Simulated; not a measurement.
# Dielectric response of BaS (001) films, part 3 of 5

How well do thin rocksalt BaS (001) films screen a perpendicular field?

Plane-wave DFT, PBE, built-in PAW (set soft_1); PAW set soft_1 (the session's first sound run).

So far. Step 8 (Field on, atoms free, 6 atoms, field -0.05 V/Å): The dipole is -0.0560 e·Å, and the gap on the mesh 2.200 eV. Step 9 (Response with the atoms relaxed, 6 atoms, units 3): The induced dipole is that of a conductor 9.92 Å thick.

**10. Relaxing the film, 10 atoms, units 5**

This step: plane-wave DFT, PBE, built-in PAW (set soft_1); PAW set soft_1.

System of this step: BaS (001), 5 units. The cell holds 10 atoms: 5 Ba and 5 S. Its edges and angles: a = 4.518 Å, b = 4.518 Å, c = 30.780 Å, α = 90.0°, β = 90.0°, γ = 90.0°. It derives from BaS (rocksalt BaS). Vacuum lies along c.

The next thickness, treated alike, so that differences show the interior and the faces cancel.

Input file input.yaml:

```yaml
crystal:
  lattice:
    - [4.51841233, 0.0, 0.0]
    - [0.0, 4.51841233, 0.0]
    - [0.0, 0.0, 30.78]
  atoms:
    - { symbol: Ba, position: [0.5, 0.5, 0.2923976608] }
    - { symbol: S, position: [0.0, 0.0, 0.2923976608] }
    - { symbol: Ba, position: [0.0, 0.0, 0.3961988304] }
    - { symbol: S, position: [0.5, 0.5, 0.3961988304] }
    - { symbol: Ba, position: [0.5, 0.5, 0.5] }
    - { symbol: S, position: [0.0, 0.0, 0.5] }
    - { symbol: Ba, position: [0.0, 0.0, 0.6038011696] }
    - { symbol: S, position: [0.5, 0.5, 0.6038011696] }
    - { symbol: Ba, position: [0.5, 0.5, 0.7076023392] }
    - { symbol: S, position: [0.0, 0.0, 0.7076023392] }
kpoints:
  mp_grid: { grid: [6, 6, 1] }
hamiltonian:
  xc: pbe
  pseudopotentials: { kind: paw, paw: { folder: soft_1 } }
scf:
  occupations: { method: fixed }
  convergence: { dr2_threshold: 1.0e-09 }
efield:
  axis: 3
  dipole_correction: true
  ramp_position: 0.97
  ramp_width: 0.06
relax:
  f_tol: 0.003
  max_steps: 100
output:
  write_potential: true
  write_density: true
  volumetric_format: npy
```

Started as:

```console
$ dft run input.yaml --threads 4 --pin off --max-ram 8192MiB --backend cpu --events-out ev --progress --plain --runs-dir out
```

Numbers of over 12 decimals in the logs are rounded to 6 here.

Output:

```text
[...]
Crystal: 10 atoms, lattice volume = 628.406 Å³
Basis set: ecut = 420 eV, 12359 PW (Γ), exchange–correlation on 64×64×432 points (8 copies of the dense FFT grid, shifted against one another)
Bands: 50, of which v1, the nominal top of the filled ones, is band 40 counted from 1 (39 counted from 0)
Symmetry: 8 space group operations
k-points: 10 of 36
[...]
- { symbol: Ba, position: [0, 0.0, 0.395102] }
    - { symbol: S, position: [0.500000, 0.500000, 0.394827] }
    - { symbol: Ba, position: [0.500000, 0.500000, 0.500000] }
    - { symbol: S, position: [0, 0.0, 0.500000] }
    - { symbol: Ba, position: [0, 0.0, 0.604898] }
    - { symbol: S, position: [0.500000, 0.500000, 0.605173] }
    - { symbol: Ba, position: [0.500000, 0.500000, 0.707292] }
    - { symbol: S, position: [0, 0.0, 0.707514] }
[key lines of the parts left out:]
SCF converged after 6 iterations
Free energy (F): -34279.337080 eV
Fermi energy:    1.064624 eV
Dipole field:    D = -0.000001 V/Å  (p = -0.000002 e·Å, saw-weighted, corrected)
Work function:   Φ+ = 4.2248 eV   Φ− = 4.2248 eV
```

Run time: 31 s. Hardware: 4 threads of Arm Neoverse V1, shared host; peak memory 1.1 GiB.

Step by step:

| step | energy less that of the first step (eV) | largest force component (eV/Å) |
| --- | --- | --- |
| 1 | 0.0000 | 0.1388 |
| 2 | -0.0088 | 0.0630 |
| 3 | -0.0103 | 0.0077 |
| 4 | -0.0104 | 0.0012 |

The run keeps the 8 symmetry operations that it works with, so distortions that break them were not tested.

The atoms that moved most (Å):

| atom | dx | dy | dz | length |
| --- | --- | --- | --- | --- |
| S4 | 0.000 | 0.000 | -0.042 | 0.042 |
| S8 | 0.000 | 0.000 | 0.042 | 0.042 |
| Ba7 | 0.000 | 0.000 | 0.034 | 0.034 |
| Ba3 | 0.000 | 0.000 | -0.034 | 0.034 |
| Ba1 | 0.000 | 0.000 | 0.010 | 0.010 |
| Ba9 | 0.000 | 0.000 | -0.010 | 0.010 |

The relaxation took 4 steps and lowered the energy by 0.010 eV; the largest force on the free atoms ends at 0.0012 eV/Å.

The gap is 2.12 eV, with the valence edge 4.22 eV and the conduction edge 2.10 eV under the upper vacuum level.

**11. Single point on the relaxed film, 10 atoms, units 5**

The next thickness, treated alike, so that differences show the interior and the faces cancel.

input.yaml, the sections that differ from step 10:

```yaml
crystal:
  lattice:
    - [4.51841233, 0.0, 0.0]
    - [0.0, 4.51841233, 0.0]
    - [0.0, 0.0, 30.78]
  atoms:
    - { symbol: Ba, position: [0.5, 0.5, 0.292707842] }
    - { symbol: S, position: [0.0, 0.0, 0.2924864447] }
    - { symbol: Ba, position: [0.0, 0.0, 0.3951016175] }
    - { symbol: S, position: [0.5, 0.5, 0.3948265652] }
    - { symbol: Ba, position: [0.5, 0.5, 0.5000000018] }
    - { symbol: S, position: [0.0, 0.0, 0.5000000005] }
    - { symbol: Ba, position: [0.0, 0.0, 0.6048983843] }
    - { symbol: S, position: [0.5, 0.5, 0.6051734331] }
    - { symbol: Ba, position: [0.5, 0.5, 0.7072921589] }
    - { symbol: S, position: [0.0, 0.0, 0.7075135519] }
output:
  eigenvalues: true
  write_potential: true
  write_density: true
  volumetric_format: npy
  elf: true
# kpoints, hamiltonian, scf, efield: as in step 10
# relax: removed
```

Output:

```text
[...]
Crystal: 10 atoms, lattice volume = 628.406 Å³
Basis set: ecut = 420 eV, 12359 PW (Γ)
Bands: 50, of which v1, the nominal top of the filled ones, is band 40 counted from 1 (39 counted from 0)
Symmetry: 8 space group operations
k-points: 10 of 36
[...]
k-point 0: bands = [... 36 lower, 1.0575, 1.0575, 1.0647, 1.0647, 3.1847, 3.4223, 3.7929, 4.0683, ... 6 higher]
  k-point 1: bands = [... 36 lower, 0.6104, 0.7730, 0.7874, 0.7924, 3.7235, 3.9419, 4.2621, 4.3218, ... 6 higher]
  k-point 2: bands = [... 36 lower, 0.3443, 0.3480, 0.5007, 0.6658, 4.8189, 4.8260, 5.0234, 5.1214, ... 6 higher]
  k-point 9: bands = [... 36 lower, 0.8001, 0.8479, 0.8479, 0.9514, 3.3505, 3.3505, 4.0222, 4.0222, ... 6 higher]
[key lines of the parts left out:]
SCF converged after 11 iterations
Free energy (F): -34279.337291 eV
Fermi energy:    1.064683 eV
Dipole field:    D = 0.000002 V/Å  (p = 0.000007 e·Å, saw-weighted, corrected)
Work function:   Φ+ = 4.2247 eV   Φ− = 4.2247 eV
```

Run time: 14 s. Hardware: 4 threads; peak memory 1.1 GiB; 53 s of CPU time.

The gap is 2.12 eV, with the valence edge 4.22 eV and the conduction edge 2.10 eV under the upper vacuum level.

**12. Atoms held, 10 atoms, units 5, field 0.1 V/Å**

Changes to input.yaml since step 11:

```diff
@@ -23,3 +23,3 @@
   occupations: { method: fixed }
-  convergence: { dr2_threshold: 1.0e-09 }
+  convergence: { dr2_threshold: 1.0e-10 }
 efield:
@@ -29,4 +29,4 @@
   ramp_width: 0.06
+  amplitude: 0.1
 output:
-  eigenvalues: true
   write_potential: true
@@ -34,2 +34 @@
   volumetric_format: npy
-  elf: true
```

Output:

```text
[...]
Crystal: 10 atoms, lattice volume = 628.406 Å³
Basis set: ecut = 420 eV, 12359 PW (Γ)
Bands: 50, of which v1, the nominal top of the filled ones, is band 40 counted from 1 (39 counted from 0)
Symmetry: 8 space group operations
k-points: 10 of 36
[...]
k-point 0: bands = [... 36 lower, 0.9363, 0.9363, 1.1863, 1.1863, 3.1645, 3.4266, 3.7965, 3.8879, ... 6 higher]
  k-point 1: bands = [... 36 lower, 0.6638, 0.7178, 0.8235, 0.9157, 3.7020, 3.9451, 4.1009, 4.2816, ... 6 higher]
  k-point 2: bands = [... 36 lower, 0.3082, 0.4536, 0.4722, 0.7226, 4.5939, 4.9651, 4.9980, 5.1652, ... 6 higher]
  k-point 9: bands = [... 36 lower, 0.7183, 0.9417, 0.9417, 1.0016, 3.3412, 3.3412, 4.0227, 4.0227, ... 6 higher]
[key lines of the parts left out:]
SCF converged after 12 iterations
Free energy (F): -34279.344749 eV
Fermi energy:    1.186309 eV
Dipole field:    D = 0.042949 V/Å  (p = 0.149154 e·Å, saw-weighted, corrected)
```

The job ended after 14 s (4 threads; peak memory 1.1 GiB).

The dipole is 0.149 e·Å, and the gap on the mesh 1.978 eV.

**13. Atoms held, 10 atoms, units 5, field -0.1 V/Å**

Changes to input.yaml since step 12:

```diff
@@ -29,3 +29,3 @@
   ramp_width: 0.06
-  amplitude: 0.1
+  amplitude: -0.1
 output:
```

Output:

```text
[...]
Crystal: 10 atoms, lattice volume = 628.406 Å³
Basis set: ecut = 420 eV, 12359 PW (Γ)
Bands: 50, of which v1, the nominal top of the filled ones, is band 40 counted from 1 (39 counted from 0)
Symmetry: 8 space group operations
k-points: 10 of 36
[...]
k-point 0: bands = [... 36 lower, 0.9363, 0.9363, 1.1863, 1.1863, 3.1645, 3.4266, 3.7965, 3.8879, ... 6 higher]
  k-point 1: bands = [... 36 lower, 0.6638, 0.7178, 0.8235, 0.9157, 3.7020, 3.9451, 4.1009, 4.2816, ... 6 higher]
  k-point 2: bands = [... 36 lower, 0.3082, 0.4536, 0.4722, 0.7226, 4.5939, 4.9651, 4.9980, 5.1652, ... 6 higher]
  k-point 9: bands = [... 36 lower, 0.7183, 0.9417, 0.9417, 1.0016, 3.3412, 3.3412, 4.0227, 4.0227, ... 6 higher]
[key lines of the parts left out:]
SCF converged after 12 iterations
Free energy (F): -34279.344749 eV
Fermi energy:    1.186310 eV
Dipole field:    D = -0.042949 V/Å  (p = -0.149153 e·Å, saw-weighted, corrected)
```

It took 14 s on 4 threads; peak memory 1.1 GiB.

The dipole is -0.149 e·Å, and the gap on the mesh 1.978 eV.

**14. Response with the atoms held, 10 atoms, units 5**

This step: plane-wave DFT, PBE, built-in PAW (set soft_1); response to a field along the normal, atoms held; PAW set soft_1.

Local field over the applied field, running mean. From the potentials at -0.1 and 0.1 V/Å; running mean over 3.195 Å, taken twice. Local field over applied field against z:

| z (Å) | local field over applied field |
| --- | --- |
| 5.0 | 0.948 |
| 7.5 | 0.528 |
| 10.0 | 0.194 |
| 12.5 | 0.203 |
| 15.0 | 0.212 |
| 17.5 | 0.210 |
| 20.0 | 0.186 |
| 22.5 | 0.369 |
| 25.0 | 0.866 |

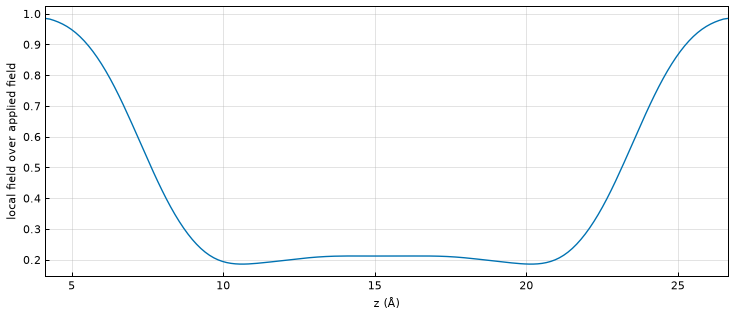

Local field over applied field, plotted against z.

The induced dipole is that of a conductor 13.22 Å thick.

**15. Relaxing in the field, 10 atoms, units 5, field 0.05 V/Å**

This step: plane-wave DFT, PBE, built-in PAW (set soft_1); PAW set soft_1.

The same pair of relaxations in the field for this thickness.

Changes to input.yaml since step 13:

```diff
@@ -29,3 +29,6 @@
   ramp_width: 0.06
-  amplitude: -0.1
+  amplitude: 0.05
+relax:
+  f_tol: 0.0006
+  max_steps: 70
 output:
```

Output:

```text
[...]
Crystal: 10 atoms, lattice volume = 628.406 Å³
Basis set: ecut = 420 eV, 12359 PW (Γ), exchange–correlation on 64×64×432 points (8 copies of the dense FFT grid, shifted against one another)
Bands: 50, of which v1, the nominal top of the filled ones, is band 40 counted from 1 (39 counted from 0)
Symmetry: 8 space group operations
k-points: 10 of 36
[...]
- { symbol: S, position: [0, 0.0, 0.292348] }
    - { symbol: Ba, position: [0, 0.0, 0.395162] }
    - { symbol: S, position: [0.500000, 0.500000, 0.394780] }
    - { symbol: Ba, position: [0.500000, 0.500000, 0.500101] }
    - { symbol: S, position: [0, 0.0, 0.499901] }
    - { symbol: Ba, position: [0, 0.0, 0.604950] }
    - { symbol: S, position: [0.500000, 0.500000, 0.605134] }
    - { symbol: Ba, position: [0.500000, 0.500000, 0.707413] }
    - { symbol: S, position: [0, 0.0, 0.707379] }
[key lines of the parts left out:]
SCF converged after 6 iterations
Free energy (F): -34279.339320 eV
Fermi energy:    1.076044 eV
Dipole field:    D = 0.025773 V/Å  (p = 0.089504 e·Å, saw-weighted, corrected)
```

Run time: 32 s. Hardware: 4 threads; peak memory 1 GiB; 2 min of CPU time.

No atom moved by 0.005 Å in the relaxation.

The relaxation took 4 steps and lowered the energy by 3.7e-4 eV; the largest force on the free atoms ends at 4.1e-4 eV/Å.

The dipole is 0.0895 e·Å, and the gap on the mesh 2.107 eV.

**16. Relaxing in the field, 10 atoms, units 5, field -0.05 V/Å**

The opposite sign, again from the field-free geometry; the difference of the two cancels what relaxes without a field.

Changes to input.yaml since step 15:

```diff
@@ -29,3 +29,3 @@
   ramp_width: 0.06
-  amplitude: 0.05
+  amplitude: -0.05
 relax:
```

Output:

```text
[...]
Crystal: 10 atoms, lattice volume = 628.406 Å³
Basis set: ecut = 420 eV, 12359 PW (Γ), exchange–correlation on 64×64×432 points (8 copies of the dense FFT grid, shifted against one another)
Bands: 50, of which v1, the nominal top of the filled ones, is band 40 counted from 1 (39 counted from 0)
Symmetry: 8 space group operations
k-points: 10 of 36
[...]
- { symbol: S, position: [0, 0.0, 0.292621] }
    - { symbol: Ba, position: [0, 0.0, 0.395050] }
    - { symbol: S, position: [0.500000, 0.500000, 0.394866] }
    - { symbol: Ba, position: [0.500000, 0.500000, 0.499899] }
    - { symbol: S, position: [0, 0.0, 0.500099] }
    - { symbol: Ba, position: [0, 0.0, 0.604838] }
    - { symbol: S, position: [0.500000, 0.500000, 0.605220] }
    - { symbol: Ba, position: [0.500000, 0.500000, 0.707169] }
    - { symbol: S, position: [0, 0.0, 0.707652] }
[key lines of the parts left out:]
SCF converged after 6 iterations
Free energy (F): -34279.339320 eV
Fermi energy:    1.076045 eV
Dipole field:    D = -0.025773 V/Å  (p = -0.089503 e·Å, saw-weighted, corrected)
```

It took 32 s on 4 threads; peak memory 1 GiB.

Hardly anything moved in the relaxation; the energy changed by under 0.2 meV an atom.

The relaxation took 4 steps and lowered the energy by 3.7e-4 eV; the largest force on the free atoms ends at 4.1e-4 eV/Å.

The dipole is -0.0895 e·Å, and the gap on the mesh 2.107 eV.

**17. Response with the atoms relaxed, 10 atoms, units 5**

This step: plane-wave DFT, PBE, built-in PAW (set soft_1); response to a field along the normal, atoms relaxed; PAW set soft_1.

Local field over the applied field, running mean. From the potentials at -0.05 and 0.05 V/Å; running mean over 3.195 Å, taken twice. The local field over applied field by z:

| z (Å) | local field over applied field |
| --- | --- |
| 5.0 | 0.953 |
| 7.5 | 0.405 |
| 10.0 | -0.00530 |
| 12.5 | 0.0967 |
| 15.0 | 0.0404 |
| 17.5 | 0.0943 |
| 20.0 | 0.0311 |
| 22.5 | 0.188 |
| 25.0 | 0.858 |

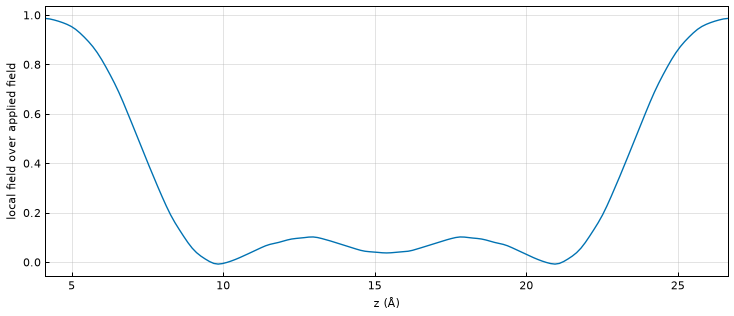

Local field over applied field, plotted against z.

The induced dipole is that of a conductor 15.87 Å thick.

**18. Relaxation, 16 atoms, units 8**

This step: plane-wave DFT, PBE, built-in PAW (set soft_1); PAW set soft_1.

System of this step: BaS (001), 8 units. The cell holds 16 atoms: 8 Ba and 8 S. Its edges and angles: a = 4.518 Å, b = 4.518 Å, c = 40.365 Å, α = 90.0°, β = 90.0°, γ = 90.0°. It derives from BaS (rocksalt BaS). Vacuum lies along c.

The next thickness, treated alike, so that differences show the interior and the faces cancel.

Input file input.yaml:

```yaml
crystal:
  lattice:
    - [4.51841233, 0.0, 0.0]
    - [0.0, 4.51841233, 0.0]
    - [0.0, 0.0, 40.365]
  atoms:
    - { symbol: Ba, position: [0.5, 0.5, 0.2229654404] }
    - { symbol: S, position: [0.0, 0.0, 0.2229654404] }
    - { symbol: Ba, position: [0.0, 0.0, 0.3021181717] }
    - { symbol: S, position: [0.5, 0.5, 0.3021181717] }
    - { symbol: Ba, position: [0.5, 0.5, 0.381270903] }
    - { symbol: S, position: [0.0, 0.0, 0.381270903] }
    - { symbol: Ba, position: [0.0, 0.0, 0.4604236343] }
    - { symbol: S, position: [0.5, 0.5, 0.4604236343] }
    - { symbol: Ba, position: [0.5, 0.5, 0.5395763657] }
    - { symbol: S, position: [0.0, 0.0, 0.5395763657] }
    - { symbol: Ba, position: [0.0, 0.0, 0.618729097] }
    - { symbol: S, position: [0.5, 0.5, 0.618729097] }
    - { symbol: Ba, position: [0.5, 0.5, 0.6978818283] }
    - { symbol: S, position: [0.0, 0.0, 0.6978818283] }
    - { symbol: Ba, position: [0.0, 0.0, 0.7770345596] }
    - { symbol: S, position: [0.5, 0.5, 0.7770345596] }
kpoints:
  mp_grid: { grid: [6, 6, 1] }
hamiltonian:
  xc: pbe
  pseudopotentials: { kind: paw, paw: { folder: soft_1 } }
scf:
  occupations: { method: fixed }
  convergence: { dr2_threshold: 1.0e-09 }
efield:
  axis: 3
  dipole_correction: true
  ramp_position: 0.97
  ramp_width: 0.06
relax:
  f_tol: 0.003
  max_steps: 100
output:
  write_potential: true
  write_density: true
  volumetric_format: npy
```

Output:

```text
[...]
Crystal: 16 atoms, lattice volume = 824.094 Å³
Basis set: ecut = 420 eV, 16119 PW (Γ), exchange–correlation on 64×64×540 points (8 copies of the dense FFT grid, shifted against one another)
Bands: 80, of which v1, the nominal top of the filled ones, is band 64 counted from 1 (63 counted from 0)
Symmetry: 8 space group operations
k-points: 10 of 36
[...]
- { symbol: S, position: [0.5, 0.5, 0.460030] }
    - { symbol: Ba, position: [0.5, 0.5, 0.539889] }
    - { symbol: S, position: [0, 0.0, 0.539970] }
    - { symbol: Ba, position: [0, 0.0, 0.619740] }
    - { symbol: S, position: [0.5, 0.5, 0.619582] }
    - { symbol: Ba, position: [0.5, 0.5, 0.699712] }
    - { symbol: S, position: [0, 0.0, 0.699980] }
    - { symbol: Ba, position: [0, 0.0, 0.777815] }
    - { symbol: S, position: [0.5, 0.5, 0.777951] }
[key lines of the parts left out:]
SCF converged after 7 iterations
Free energy (F): -54847.405062 eV
Fermi energy:    2.231437 eV
Dipole field:    D = 0.000001 V/Å  (p = 0.000003 e·Å, saw-weighted, corrected)
Work function:   Φ+ = 4.2249 eV   Φ− = 4.2249 eV
```

Elapsed: 81 s, on 4 threads; peak memory 1.7 GiB.

Step by step:

| step | energy less that of the first step (eV) | largest force component (eV/Å) |
| --- | --- | --- |
| 1 | 0.0000 | 0.1418 |
| 2 | -0.0132 | 0.0661 |
| 3 | -0.0146 | 0.0110 |
| 4 | -0.0147 | 0.0018 |

Forces are held to the 8 operations that the run works with; a distortion that breaks them can't arise in this run.

The atoms that moved most (Å):

| atom | dx | dy | dz | length |
| --- | --- | --- | --- | --- |
| S14 | 0.000 | 0.000 | 0.085 | 0.085 |
| S4 | 0.000 | 0.000 | -0.085 | 0.085 |
| Ba13 | 0.000 | 0.000 | 0.074 | 0.074 |
| Ba3 | 0.000 | 0.000 | -0.074 | 0.074 |
| Ba11 | 0.000 | 0.000 | 0.041 | 0.041 |
| Ba5 | 0.000 | 0.000 | -0.041 | 0.041 |
| S16 | 0.000 | 0.000 | 0.037 | 0.037 |
| S2 | 0.000 | 0.000 | -0.037 | 0.037 |

The relaxed structure:

```cif
data_structure
_symmetry_space_group_name_H-M 'P 1'
_symmetry_Int_Tables_number 1
_cell_length_a 4.5184
_cell_length_b 4.5184
_cell_length_c 40.3650
_cell_angle_alpha 90.000
_cell_angle_beta 90.000
_cell_angle_gamma 90.000
_cell_volume 824.09
loop_
_atom_site_label
_atom_site_type_symbol
_atom_site_fract_x
_atom_site_fract_y
_atom_site_fract_z
_atom_site_occupancy
Ba1 Ba 0.50000 0.50000 0.22218 1
S2 S 0.00000 0.00000 0.22205 1
Ba3 Ba 0.00000 0.00000 0.30029 1
S4 S 0.50000 0.50000 0.30002 1
Ba5 Ba 0.50000 0.50000 0.38026 1
S6 S 0.00000 0.00000 0.38042 1
Ba7 Ba 0.00000 0.00000 0.46011 1
S8 S 0.50000 0.50000 0.46003 1
Ba9 Ba 0.50000 0.50000 0.53989 1
S10 S 0.00000 0.00000 0.53997 1
Ba11 Ba 0.00000 0.00000 0.61974 1
S12 S 0.50000 0.50000 0.61958 1
Ba13 Ba 0.50000 0.50000 0.69971 1
S14 S 0.00000 0.00000 0.69998 1
Ba15 Ba 0.00000 0.00000 0.77782 1
S16 S 0.50000 0.50000 0.77795 1
```

Running mean over 3.195 Å of the planar mean; the ramp of the sawtooth is left out. Table of electron's electrostatic potential energy less the highest filled level by z:

| z (Å) | electron's electrostatic potential energy less the highest filled level (eV) |
| --- | --- |
| 5.0 | 4.21 |
| 7.5 | 0.197 |
| 10.0 | -2.64 |
| 12.5 | -2.57 |
| 15.0 | -2.60 |
| 17.5 | -2.52 |
| 20.0 | -2.48 |
| 22.5 | -2.56 |
| 25.0 | -2.60 |
| 27.5 | -2.55 |
| 30.0 | -2.70 |
| 32.5 | -1.25 |
| 35.0 | 4.20 |

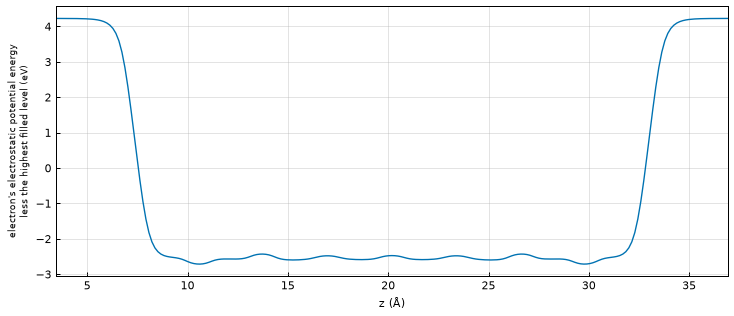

Electron's electrostatic potential energy less the highest filled level, plotted against z.

The relaxation took 4 steps and lowered the energy by 0.015 eV; the largest force on the free atoms ends at 0.0018 eV/Å.

The gap is 2.08 eV, with the valence edge 4.22 eV and the conduction edge 2.15 eV under the upper vacuum level.

(Part 3 of 5 ends here.)

[Logs are printed without paths, hosts, clocks, repeated set-up lines and the standing remarks that a program may print on its own settings, such as how far it seeks lower states.]

[Hosts, paths, dates, database ids (printed as entryN), source tags and the programs' standing remarks are cut or masked in the printed files.]

[Maps of the electrostatic potential energy from the program leave out the sawtooth potential of an applied field or a dipole correction, so their vacuum need not be flat; planar profiles and work functions include it.]
